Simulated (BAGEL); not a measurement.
# B3LYP/def2-SVPD (density fitting with qzvpp-jkfit) run of C2H3P (ethynylphosphane)

What is the energy change on altering one bond length of C2H3P (ethynylphosphane) at B3LYP/def2-SVPD (density fitting with qzvpp-jkfit)? 

Program for the calculation: BAGEL 1.2.2.

### Step 1. The molecule

C2H3P: 6 atoms, total charge 0, spin state singlet. As SMILES, `C#CP`. The shape is that of a GFN2-xTB optimisation.

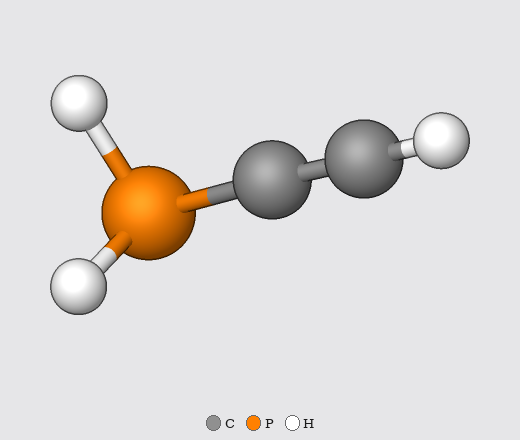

Viewed from a chosen angle; carbon grey, phosphorus orange, hydrogen white.

### Step 2. A single-point energy at B3LYP/def2-SVPD (density fitting with qzvpp-jkfit)

job.json

```json
{ "bagel": [

{
  "title": "molecule",
  "basis": "def2-svpd.json",
  "df_basis": "qzvpp-jkfit",
  "angstrom": true,
  "geometry": [
    { "atom": "C", "xyz": [   -1.317670,   -0.882830,   -0.123830 ] },
    { "atom": "C", "xyz": [   -0.242190,   -0.365280,    0.019160 ] },
    { "atom": "P", "xyz": [    1.392860,    0.234230,    0.296320 ] },
    { "atom": "H", "xyz": [   -2.272100,   -1.295750,   -0.273880 ] },
    { "atom": "H", "xyz": [    1.462050,    0.935690,   -0.914690 ] },
    { "atom": "H", "xyz": [    0.977060,    1.373930,    0.996910 ] }
  ]
},
{
  "title": "ks",
  "xc_func": "b3lyp"
},
{
  "title": "print",
  "file": "orbitals.molden",
  "orbitals": true
}

]}
```

The basis set def2-SVPD is read from a file made from the Basis Set Exchange's data (not shown).

Command:

```console
$ BAGEL_NUM_THREADS=1 BAGEL job.json > job.out
```

The program printed:

```text
* using 1 threads per process

  ===============================================================
  ===============================================================

  *** Geometry ***

  { "atom" : "C", "xyz" : [     -2.490035,     -1.668307,     -0.234005 ] },
  { "atom" : "C", "xyz" : [     -0.457673,     -0.690279,      0.036207 ] },
  { "atom" : "P", "xyz" : [      2.632124,      0.442631,      0.559964 ] },
  { "atom" : "H", "xyz" : [     -4.293647,     -2.448613,     -0.517558 ] },
  { "atom" : "H", "xyz" : [      2.762874,      1.768198,     -1.728514 ] },
  { "atom" : "H", "xyz" : [      1.846376,      2.596351,      1.883887 ] },

  Number of auxiliary basis functions:      332

  Since a DF basis is specified, we compute 2- and 3-index integrals:
    o Being stored without compression. Storage requirement is 0.021 GB

  Number of basis functions:       88
  Number of electrons      :       30

    * METHOD: MOLECULE                             0.11

  *** Kohn-Sham DFT ***

    * Removing 8959 points whose weight is below 1.00e-10
    * Grid points: 80477

  === Nuclear Repulsion ===
    81.7574811408

       - DIIS with orbital gradients will be used.

  === KS iteration (b3lyp / def2-svpd.json) ===
      0       -399.73250322          0.09597384           0.25
      1       -387.88452317          0.14756975           0.25
      2       -396.05290014          0.13756830           0.25
      3       -412.78394561          0.10774369           0.35
      4       -417.54897812          0.06619707           0.23
      5       -419.07346521          0.01375531           0.23
      6       -419.09358814          0.01162216           0.24
      7       -419.14420718          0.00106818           0.24
      8       -419.14441247          0.00082364           0.24
      9       -419.14462838          0.00014354           0.23
     10       -419.14463643          0.00002205           0.24
     11       -419.14463660          0.00000349           0.24
     12       -419.14463661          0.00000107           0.24
     13       -419.14463661          0.00000032           0.24
     14       -419.14463661          0.00000009           0.24
     15       -419.14463661          0.00000003           0.24
     16       -419.14463661          0.00000002           0.24
     17       -419.14463661          0.00000000           0.24
    * SCF iteration converged.

    * Permanent dipole moment:
           (    0.115741,    -0.192641,     0.073764) a.u.

    * METHOD: KS                                   4.86

    * METHOD: PRINT                                0.01

  ===============================================================
```

It took 5.4 s on 1 thread of Intel Xeon at 2.60GHz (Ice Lake), shared host; peak memory 0.33 GiB.

### Step 3. The distorted shape

dft.json

```json
{ "bagel" : [

{
  "title" : "molecule",
  "basis" : "def2-svpd.json",
  "df_basis" : "qzvpp-jkfit",
  "angstrom" : true,
  "geometry" : [
    { "atom" : "C", "xyz" : [      -1.328049,      -0.988055,       0.057833 ] },
    { "atom" : "C", "xyz" : [      -0.252569,      -0.470505,       0.200823 ] },
    { "atom" : "P", "xyz" : [       1.382481,       0.129005,       0.477983 ] },
    { "atom" : "H", "xyz" : [      -2.282479,      -1.400975,      -0.092217 ] },
    { "atom" : "H", "xyz" : [       1.462050,       0.935690,      -0.914690 ] },
    { "atom" : "H", "xyz" : [       0.966681,       1.268705,       1.178573 ] }
  ]
},

{ "title" : "ks", "xc_func" : "b3lyp" },

{ "title" : "print", "file" : "orbitals.molden", "orbitals" : true }

]}
```

The basis set def2-SVPD is read from a file made from the Basis Set Exchange's data (not shown).

Command:

```console
$ BAGEL_NUM_THREADS=1 BAGEL dft.json > dft.out
```

The program printed:

```text
* using 1 threads per process

  ===============================================================
  ===============================================================

  *** Geometry ***

  { "atom" : "C", "xyz" : [     -2.509649,     -1.867153,      0.109289 ] },
  { "atom" : "C", "xyz" : [     -0.477286,     -0.889126,      0.379500 ] },
  { "atom" : "P", "xyz" : [      2.612510,      0.243784,      0.903257 ] },
  { "atom" : "H", "xyz" : [     -4.313260,     -2.647459,     -0.174265 ] },
  { "atom" : "H", "xyz" : [      2.762874,      1.768198,     -1.728514 ] },
  { "atom" : "H", "xyz" : [      1.826762,      2.397505,      2.227180 ] },

  Number of auxiliary basis functions:      332

  Since a DF basis is specified, we compute 2- and 3-index integrals:
    o Being stored without compression. Storage requirement is 0.021 GB

  Number of basis functions:       88
  Number of electrons      :       30

    * METHOD: MOLECULE                             0.11

  *** Kohn-Sham DFT ***

    * Removing 8772 points whose weight is below 1.00e-10
    * Grid points: 80664

  === Nuclear Repulsion ===
    80.8893181888

       - DIIS with orbital gradients will be used.

  === KS iteration (b3lyp / def2-svpd.json) ===
      0       -399.80301827          0.09530738           0.25
      1       -388.19089619          0.14699444           0.24
      2       -396.15899035          0.13853806           0.24
      3       -413.25691759          0.10310952           0.30
      4       -417.23020776          0.06830937           0.24
      5       -418.91328963          0.02335547           0.24
      6       -419.07490012          0.01180682           0.24
      7       -419.12920003          0.00421515           0.24
      8       -419.13560449          0.00086081           0.25
      9       -419.13578113          0.00051845           0.25
     10       -419.13586741          0.00013244           0.24
     11       -419.13587360          0.00001807           0.23
     12       -419.13587371          0.00000654           0.24
     13       -419.13587372          0.00000253           0.24
     14       -419.13587372          0.00000130           0.24
     15       -419.13587372          0.00000017           0.24
     16       -419.13587372          0.00000011           0.24
     17       -419.13587372          0.00000004           0.24
     18       -419.13587372          0.00000001           0.24
    * SCF iteration converged.

    * Permanent dipole moment:
           (    0.156355,    -0.143566,     0.003297) a.u.

    * METHOD: KS                                   5.05

    * METHOD: PRINT                                0.01

  ===============================================================
```

It took 5.4 s on 1 thread of Intel Xeon at 2.60GHz (Ice Lake), shared host; peak memory 0.33 GiB.

### Step 4. Results

At B3LYP/def2-SVPD (density fitting with qzvpp-jkfit):

| quantity | value |
| --- | --- |
| first shape: total energy | -419.14464 Eh |
| first shape: dipole moment | 0.60 D |
| first shape: HOMO energy | -7.15 eV |
| first shape: LUMO energy | -0.29 eV |
| first shape: HOMO–LUMO gap | 6.86 eV |
| distorted shape: total energy | -419.13587 Eh |
| distorted shape: dipole moment | 0.54 D |
| distorted shape: HOMO energy | -7.18 eV |
| distorted shape: LUMO energy | -0.83 eV |
| distorted shape: HOMO–LUMO gap | 6.35 eV |
| energy change with the P3–H5 bond stretched from 1.401 to 1.611 Å | 0.238 eV |

In words: With the P3–H5 bond stretched from 1.401 to 1.611 Å the energy rises by 0.24 eV (5.5 kcal/mol). The first shape isn't relaxed at this level, so the change isn't measured from a minimum.
